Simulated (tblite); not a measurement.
**Run report: C₄H₉ClO₃Si₂, geometry relaxation (part 1 of 4)**

C₄H₉ClO₃Si₂, computed with GFN2-xTB geometry optimisation, gas phase (tblite 0.8.0).

It belongs to a series of runs on one base structure; here: H on C replaced by OCOCH3.

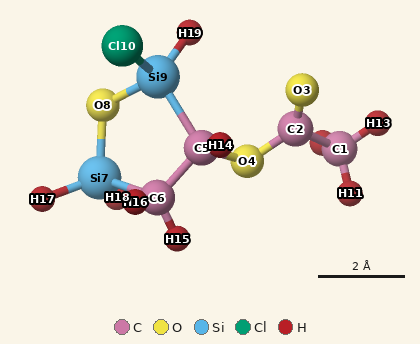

Fig. 1: The starting structure (ball-and-stick view, seen at a tilt; atoms are numbered from 1 in the order of the input). Bond lengths as drawn: Cl–Si 2.05 Å, C–C 1.51 to 1.56 Å, C–H 1.08 to 1.11 Å, C–O 1.21 to 1.46 Å, C–Si 1.93 to 1.99 Å, H–Si 1.48 to 1.49 Å and O–Si 1.70 Å.

## Input file
```
{"job": {"kind": "relax", "xc": "GFN2-xTB", "basis": "xTB"}, "charge": 0, "multiplicity": 1}
C      2.878800    -0.311300    -1.248100
C      1.727100     0.549800    -0.790800
O      1.505100     1.671300    -1.179400
O      0.989600    -0.115300     0.138100
C     -0.133900     0.616900     0.704900
C     -0.634000    -0.178800     1.946600
Si    -2.029700    -1.381200     1.369300
O     -2.616900    -0.534300     0.022300
Si    -1.708100     0.806900    -0.490700
Cl    -2.793500     2.457600     0.063300
H      3.504000    -0.574300    -0.400900
H      2.479800    -1.210600    -1.731800
H      3.464600     0.252400    -1.960800
H      0.218400     1.610000     1.009800
H      0.172500    -0.725600     2.441700
H     -1.088800     0.511000     2.682200
H     -3.075400    -1.526600     2.415000
H     -1.452200    -2.679800     0.929800
H     -1.417300     0.771000    -1.939300
```

The first line tells a small driver script what to run in tblite; the rest is the geometry in Å.

Run on 1 CPU thread, shared host.

Run as:
```bash
OMP_NUM_THREADS=1 python <driver script> task.json out
```

## What the program printed
```
step      E/eV     max force
  0    -911.85044    1.631
  1    -911.95798    1.129
  2    -912.05750    0.787
  3    -912.08352    0.512
  4    -912.10671    0.543
  5    -912.11792    0.442
  6    -912.13289    0.476
  7    -912.15425    0.301
  8    -912.16161    0.263
  9    -912.17413    0.228
 10    -912.18075    0.205
 11    -912.18599    0.160
 12    -912.18873    0.130
 13    -912.19066    0.098
 14    -912.19201    0.078
 15    -912.19329    0.081
 16    -912.19452    0.076
 17    -912.19570    0.076
 18    -912.19689    0.078
 19    -912.19824    0.092
 20    -912.19990    0.097
 21    -912.20197    0.108
 22    -912.20445    0.126
 23    -912.20727    0.150
 24    -912.21024    0.135
 25    -912.21316    0.113
 26    -912.21600    0.133
 27    -912.21892    0.162
 28    -912.22181    0.145
 29    -912.22427    0.098
 30    -912.22624    0.110
 31    -912.22811    0.133
 32    -912.23034    0.119
 33    -912.23291    0.105
 34    -912.23530    0.101
 35    -912.23728    0.107
 36    -912.23905    0.096
 37    -912.24063    0.082
 38    -912.24151    0.103
 39    -912.24189    0.094
 40    -912.24242    0.047
 41    -912.24285    0.049
 42    -912.24355    0.081
 43    -912.24445    0.083
 44    -912.24525    0.059
 45    -912.24580    0.047
 46    -912.24628    0.045
 47    -912.24691    0.061
 48    -912.24757    0.052
 49    -912.24802    0.042
 50    -912.24827    0.033
 51    -912.24848    0.034
 52    -912.24874    0.037
 53    -912.24902    0.036
 54    -912.24927    0.035
 55    -912.24949    0.044
 56    -912.24975    0.047
 57    -912.25006    0.038
 58    -912.25039    0.042
 59    -912.25069    0.047
 60    -912.25096    0.048
 61    -912.25121    0.048
 62    -912.25143    0.032
 63    -912.25164    0.033
 64    -912.25183    0.074
 65    -912.25204    0.042
 66    -912.25234    0.066
 67    -912.25280    0.051
 68    -912.25326    0.053
 69    -912.25361    0.075
 70    -912.25396    0.090
 71    -912.25428    0.075
 72    -912.25458    0.038
 73    -912.25486    0.037
 74    -912.25509    0.042
 75    -912.25530    0.058
 76    -912.25555    0.058
 77    -912.25586    0.043
 78    -912.25618    0.043
 79    -912.25643    0.039
 80    -912.25666    0.043
 81    -912.25697    0.065
 82    -912.25745    0.067
 83    -912.25812    0.082
 84    -912.25899    0.064
 85    -912.25979    0.069
 86    -912.26038    0.092
 87    -912.26115    0.084
 88    -912.26244    0.098
 89    -912.26362    0.116
 90    -912.26452    0.080
 91    -912.26537    0.080
 92    -912.26681    0.201
 93    -912.26897    0.134
 94    -912.27173    0.273
 95    -912.27555    0.142
 96    -912.26818    0.533
 97    -912.28118    0.157
 98    -912.28412    0.107
 99    -912.28511    0.597
100    -912.29250    0.103
101    -912.29653    0.112
102    -912.30185    0.454
103    -912.30920    0.245
104    -912.31436    0.154
105    -912.31930    0.359
106    -912.32549    0.164
107    -912.32867    0.171
108    -912.33284    0.352
109    -912.33961    0.169
110    -912.34490    0.153
111    -912.35563    0.261
112    -912.35886    0.334
113    -912.36253    0.259
114    -912.36962    0.214
115    -912.37527    0.224
116    -912.38281    0.206
117    -912.39088    0.223
118    -912.39529    0.203
119    -912.39998    0.217
120    -912.40195    0.518
121    -912.40976    0.151
122    -912.41339    0.124
123    -912.41665    0.131
124    -912.41809    0.107
125    -912.42007    0.112
126    -912.42293    0.117
127    -912.42514    0.168
128    -912.42784    0.143
129    -912.43136    0.151
130    -912.43568    0.136
131    -912.43588    0.365
132    -912.43947    0.161
133    -912.44072    0.111
134    -912.44223    0.064
135    -912.44281    0.050
136    -912.44331    0.043
137    -912.44361    0.042
138    -912.44390    0.041
139    -912.44414    0.035
140    -912.44434    0.032
141    -912.44453    0.029
142    -912.44475    0.040
143    -912.44499    0.035
144    -912.44519    0.029
145    -912.44534    0.032
146    -912.44547    0.033
147    -912.44562    0.043
148    -912.44580    0.041
149    -912.44595    0.035
150    -912.44607    0.026
151    -912.44618    0.024
152    -912.44629    0.023
153    -912.44638    0.024
154    -912.44644    0.021
155    -912.44649    0.016
156    -912.44652    0.012
157    -912.44654    0.011
158    -912.44657    0.011
159    -912.44659    0.009
```

## Trajectory as extended XYZ (Å, eV, eV/Å), 42 of the 160 frames kept, from step=0 to step=159
```
19
Properties=species:S:1:pos:R:3:forces:R:3 step=0 energy=-911.85044
C     2.8788   -0.3113   -1.2481   -0.2600  -0.0070  -0.1870
C     1.7271    0.5498   -0.7908   -0.2990  -0.2940   0.5410
O     1.5051    1.6713   -1.1794   -0.2090  -0.5320   0.3110
O     0.9896   -0.1153    0.1381   -0.2890   1.1280  -0.6190
C    -0.1339    0.6169    0.7049   -0.5500  -0.3530   0.3240
C    -0.6340   -0.1788    1.9466   -0.4750  -0.0430  -0.3210
Si   -2.0297   -1.3812    1.3693   -0.0890   0.0460  -0.3610
O    -2.6169   -0.5343    0.0223    1.4470   0.5870   0.4720
Si   -1.7081    0.8069   -0.4907   -0.3010  -0.4680   0.4600
Cl   -2.7935    2.4576    0.0633    0.4900  -0.6600  -0.2520
H     3.5040   -0.5743   -0.4009   -0.0860  -0.1580   0.0190
H     2.4798   -1.2106   -1.7318    0.1840   0.1660   0.2590
H     3.4646    0.2524   -1.9608    0.1100   0.0620  -0.1510
H     0.2184    1.6100    1.0098    0.1700  -0.0990  -0.0690
H     0.1725   -0.7256    2.4417    0.0160   0.3390  -0.1440
H    -1.0888    0.5110    2.6822    0.4370  -0.1490  -0.3770
H    -3.0754   -1.5266    2.4150    0.2260   0.1320  -0.5210
H    -1.4522   -2.6798    0.9298   -0.3040   0.4410  -0.0070
H    -1.4173    0.7710   -1.9393   -0.2170  -0.1390   0.6230
19
Properties=species:S:1:pos:R:3:forces:R:3 step=4 energy=-912.10671
C     2.8685   -0.3037   -1.2466   -0.1120  -0.0090   0.0550
C     1.7079    0.5409   -0.7705   -0.3050   0.4300  -0.1320
O     1.4815    1.6640   -1.1663   -0.0320  -0.4210   0.2350
O     0.9436   -0.0898    0.1238    0.0390  -0.1270  -0.1820
C    -0.1709    0.6215    0.7136    0.2350  -0.0570   0.0450
C    -0.6517   -0.1920    1.9262    0.1670   0.1870   0.0460
Si   -2.0213   -1.3817    1.3613    0.1720   0.0050   0.0690
O    -2.5223   -0.5154    0.0563   -0.0010  -0.0130  -0.1890
Si   -1.6919    0.8017   -0.4598    0.1040  -0.0940   0.1420
Cl   -2.7534    2.4043    0.0422   -0.0630   0.1520   0.0320
H     3.4923   -0.5887   -0.4041   -0.0240  -0.0160   0.0480
H     2.4901   -1.2094   -1.7150   -0.0190   0.0000   0.0380
H     3.4628    0.2560   -1.9662   -0.1080   0.0230   0.0730
H     0.2234    1.5974    1.0099    0.0150   0.0920   0.1210
H     0.1747   -0.6929    2.4211    0.2020   0.0270  -0.0790
H    -1.0580    0.5077    2.6544   -0.0500   0.0930   0.0410
H    -3.0651   -1.5099    2.3615   -0.2080   0.0920  -0.0820
H    -1.4800   -2.6495    0.9171   -0.0060  -0.1700  -0.1970
H    -1.4399    0.7486   -1.8776   -0.0050  -0.1950  -0.0850
19
Properties=species:S:1:pos:R:3:forces:R:3 step=8 energy=-912.16161
C     2.8458   -0.2990   -1.2347    0.0340  -0.0440  -0.0590
C     1.6759    0.5400   -0.7745    0.0760  -0.0240  -0.0270
O     1.4457    1.6646   -1.1435   -0.0460  -0.0450   0.0330
O     0.9209   -0.1137    0.1017   -0.0120   0.0540   0.1370
C    -0.1476    0.6258    0.7230   -0.1470   0.0850   0.0260
C    -0.6257   -0.1738    1.9329   -0.0050  -0.1380   0.1020
Si   -1.9880   -1.3838    1.3675   -0.0610  -0.0620  -0.0840
O    -2.4854   -0.5272    0.0457    0.0480  -0.0770   0.0510
Si   -1.6642    0.7998   -0.4374   -0.1750   0.0840  -0.1770
Cl   -2.7447    2.4081    0.0390    0.0260   0.0350   0.0180
H     3.4763   -0.5932   -0.3968   -0.1200   0.1110   0.0470
H     2.4861   -1.2113   -1.7017   -0.0970  -0.0220  -0.0190
H     3.4379    0.2620   -1.9516   -0.0290   0.0500   0.0110
H     0.2348    1.6051    1.0319    0.2210  -0.0510  -0.0360
H     0.2179   -0.6711    2.4006    0.1260   0.0480   0.1250
H    -1.0519    0.5262    2.6524    0.0800  -0.0080   0.0610
H    -3.0975   -1.4817    2.3147    0.0410   0.0730  -0.1420
H    -1.4954   -2.6651    0.8731   -0.0140   0.0390  -0.0150
H    -1.4506    0.6975   -1.8610    0.0540  -0.1060  -0.0510
19
Properties=species:S:1:pos:R:3:forces:R:3 step=12 energy=-912.18873
C     2.8293   -0.3004   -1.2360   -0.0770   0.0350   0.0180
C     1.6583    0.5330   -0.7717   -0.0510  -0.0250   0.0350
O     1.4192    1.6590   -1.1296    0.0050   0.0180  -0.0530
O     0.9064   -0.1185    0.1104    0.0130  -0.0080  -0.0020
C    -0.1542    0.6358    0.7342    0.0620  -0.0550   0.0130
C    -0.6093   -0.1793    1.9494    0.0070   0.0540  -0.0330
Si   -1.9700   -1.3921    1.3609    0.0510   0.0650  -0.0270
O    -2.4579   -0.5397    0.0384   -0.0200   0.0510  -0.0370
Si   -1.6703    0.8063   -0.4458    0.0910  -0.0390   0.0290
Cl   -2.7369    2.4195    0.0400    0.0110  -0.0030  -0.0220
H     3.4453   -0.5761   -0.3821   -0.0430   0.0260  -0.0040
H     2.4666   -1.2158   -1.6981   -0.0030   0.0380  -0.0070
H     3.4195    0.2740   -1.9441   -0.0280  -0.0340  -0.0070
H     0.2784    1.5982    1.0381   -0.0300  -0.0400  -0.0200
H     0.2609   -0.6469    2.4110   -0.0790   0.0270   0.0250
H    -1.0322    0.5283    2.6652    0.0160  -0.1010   0.0800
H    -3.1127   -1.4514    2.2622   -0.0030   0.0120  -0.0110
H    -1.5047   -2.6711    0.8437    0.0400  -0.0110   0.0260
H    -1.4456    0.6464   -1.8647    0.0380  -0.0110  -0.0040
19
Properties=species:S:1:pos:R:3:forces:R:3 step=16 energy=-912.19452
C     2.8165   -0.2967   -1.2350    0.0370  -0.0200  -0.0240
C     1.6485    0.5324   -0.7712    0.0020   0.0360  -0.0530
O     1.4113    1.6578   -1.1342   -0.0740  -0.0110   0.0150
O     0.9069   -0.1223    0.1143    0.0050  -0.0010   0.0030
C    -0.1489    0.6319    0.7381   -0.0230   0.0350   0.0180
C    -0.6070   -0.1764    1.9514   -0.0200  -0.0450   0.0510
Si   -1.9625   -1.3860    1.3534   -0.0410  -0.0300   0.0000
O    -2.4553   -0.5346    0.0322    0.0180  -0.0010   0.0040
Si   -1.6572    0.8055   -0.4471    0.0110   0.0290  -0.0230
Cl   -2.7302    2.4187    0.0345    0.0430  -0.0250  -0.0360
H     3.4293   -0.5668   -0.3787   -0.0040  -0.0130   0.0160
H     2.4592   -1.2111   -1.6993   -0.0330  -0.0290  -0.0030
H     3.4091    0.2715   -1.9443   -0.0070   0.0230  -0.0250
H     0.2847    1.5924    1.0361    0.0020   0.0500   0.0240
H     0.2580   -0.6405    2.4202    0.0250  -0.0710   0.0020
H    -1.0270    0.5122    2.6847   -0.0420   0.0280   0.0090
H    -3.1126   -1.4422    2.2469    0.0140   0.0050  -0.0110
H    -1.4979   -2.6707    0.8448    0.0350   0.0320   0.0250
H    -1.4347    0.6341   -1.8657    0.0510   0.0080   0.0060
19
Properties=species:S:1:pos:R:3:forces:R:3 step=19 energy=-912.19824
C     2.8098   -0.2962   -1.2380   -0.0310   0.0220  -0.0180
C     1.6406    0.5332   -0.7778   -0.0590   0.0030   0.0610
O     1.3904    1.6569   -1.1365   -0.0210  -0.0170  -0.0440
O     0.9085   -0.1233    0.1158   -0.0310   0.0370   0.0780
C    -0.1452    0.6327    0.7464   -0.0230   0.0120   0.0460
C    -0.6075   -0.1792    1.9610    0.0190   0.0040  -0.0200
Si   -1.9623   -1.3838    1.3462    0.0370   0.0130   0.0510
O    -2.4489   -0.5297    0.0276    0.0120  -0.0200  -0.0210
Si   -1.6434    0.8069   -0.4505    0.0250  -0.0210   0.0140
Cl   -2.7176    2.4148    0.0233   -0.0060   0.0570  -0.0220
H     3.4156   -0.5621   -0.3746    0.0080  -0.0130  -0.0320
H     2.4487   -1.2107   -1.6998   -0.0060  -0.0250   0.0030
H     3.3989    0.2722   -1.9483    0.0430   0.0160  -0.0370
H     0.2881    1.5964    1.0399    0.0010  -0.0170   0.0400
H     0.2585   -0.6481    2.4265   -0.0220  -0.0440  -0.0170
H    -1.0306    0.5035    2.7017    0.0120   0.0010  -0.0740
H    -3.1121   -1.4341    2.2340   -0.0520  -0.0110   0.0290
H    -1.4852   -2.6661    0.8499    0.0350  -0.0070  -0.0060
H    -1.4161    0.6259   -1.8655    0.0610   0.0100  -0.0290
19
Properties=species:S:1:pos:R:3:forces:R:3 step=23 energy=-912.20727
C     2.7846   -0.2883   -1.2506   -0.0420   0.0010   0.0340
C     1.6094    0.5351   -0.7801    0.0530  -0.0360  -0.0210
O     1.3302    1.6465   -1.1573   -0.0180  -0.0490  -0.0300
O     0.9101   -0.1133    0.1446    0.1210   0.0030   0.0230
C    -0.1424    0.6396    0.7777    0.0470  -0.0190  -0.0630
C    -0.6067   -0.1872    1.9779   -0.0330   0.0090  -0.0350
Si   -1.9583   -1.3777    1.3431   -0.0520  -0.0360  -0.0170
O    -2.4268   -0.5261    0.0139    0.0530  -0.0400   0.0190
Si   -1.6067    0.8062   -0.4578   -0.0670   0.0210  -0.0100
Cl   -2.6864    2.4223   -0.0147    0.0050   0.0280  -0.0410
H     3.3857   -0.5550   -0.3820    0.0170   0.0230  -0.0810
H     2.4230   -1.2124   -1.6999    0.0180   0.0840  -0.0130
H     3.3825    0.2745   -1.9657   -0.1120  -0.0580   0.0810
H     0.2933    1.6031    1.0675   -0.0250  -0.0210   0.1030
H     0.2491   -0.6835    2.4359   -0.0250   0.0720  -0.0100
H    -1.0367    0.4854    2.7201    0.0560   0.0320   0.0230
H    -3.1247   -1.4210    2.2142   -0.0020  -0.0300  -0.0210
H    -1.4417   -2.6536    0.8644   -0.0270   0.0050  -0.0050
H    -1.3473    0.6145   -1.8699    0.0330   0.0120   0.0630
19
Properties=species:S:1:pos:R:3:forces:R:3 step=27 energy=-912.21892
C     2.7483   -0.2807   -1.2582    0.0900  -0.0480  -0.0240
C     1.5791    0.5324   -0.7827   -0.0010   0.0340   0.0200
O     1.2539    1.6208   -1.1904   -0.0140  -0.0450  -0.0390
O     0.9358   -0.0990    0.1888    0.0040   0.0460   0.0460
C    -0.1315    0.6435    0.8036   -0.0280  -0.0090   0.0650
C    -0.6128   -0.1932    1.9890   -0.0150   0.0080   0.0480
Si   -1.9595   -1.3785    1.3396    0.0210   0.0210  -0.0210
O    -2.3875   -0.5317   -0.0024   -0.0500   0.0320  -0.0540
Si   -1.5736    0.8096   -0.4627    0.0810   0.0000   0.0440
Cl   -2.6497    2.4400   -0.0698   -0.0030  -0.0120  -0.0270
H     3.3606   -0.5445   -0.4031    0.0800  -0.0330   0.0900
H     2.3930   -1.2021   -1.7064   -0.0690  -0.0680  -0.0620
H     3.3400    0.2725   -1.9745    0.0100   0.1160  -0.1120
H     0.2934    1.6025    1.1266   -0.0340  -0.0260   0.0070
H     0.2361   -0.7033    2.4418    0.0290   0.0490   0.0110
H    -1.0275    0.4755    2.7422   -0.0020   0.0320   0.0250
H    -3.1447   -1.4138    2.1835   -0.0080  -0.0480  -0.0190
H    -1.4021   -2.6415    0.8754   -0.0660  -0.0480  -0.0050
H    -1.2613    0.6008   -1.8592   -0.0260  -0.0010   0.0070
```

The GFN2-xTB geometry optimisation behind this (19 atoms in its input) needed 1.9 s of wall time on one thread of Arm Neoverse V1, with a peak memory of 0.18 GiB. The machine was shared, so the time is rough.
